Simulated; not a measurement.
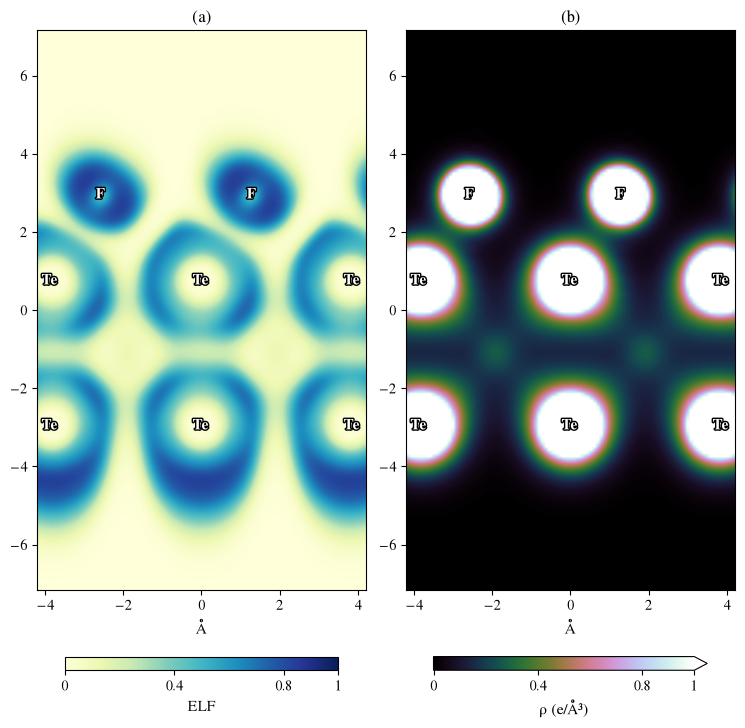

Figure 1: HfTe$_{2}$F (slab). (a) electron localisation function; (b) valence charge density (pseudo) on the (100) plane of the calculation cell, a cut from vacuum to vacuum.

A point of a scan over the structure, not its minimum; not relaxed (largest force 1.8 eV/Å); PAW files of the earlier set (soft_1); spin-polarised.

Theory: DFT PBE+D3(BJ), scalar-relativistic, plane waves, PAW.

Core electrons are frozen (PAW), and the valence fields are smoothed inside the atomic spheres.

```
Hf Te F
1.0
     3.86552    0.00000    0.00000
    -1.93276    3.34764    0.00000
     0.00000    0.00000   20.70913
Hf Te F
1 2 1
Direct
  0.00000 0.00000 0.28270
  0.33333 0.66667 0.37226
  0.33333 0.66667 0.19315
  0.33333 0.00000 0.47849
```

> What do the fields say about this system?

- The plane passes through Te and F nuclei.
- Te–F (2.55 Å): ρ at the midpoint is about 0.3 e/Å³; the ELF is about 0.35 at the midpoint; no shared electron pair shows on this line.
- The density dies away to nearly zero in the vacuum.
- The ELF also peaks beside F, away from the bonds: non-bonding electrons, paired or unpaired.

The PBE+D3(BJ) single point behind this (4 atoms in its input) took 2.8 min on one thread of Arm Neoverse V1, with a peak memory of 0.87 GiB. Command: `dft run input.yaml --threads 1 --pin off --max-ram 3072MiB --backend cpu --events-out ev --progress --plain --runs-dir out`. The host was shared with other jobs. The program was a development build.
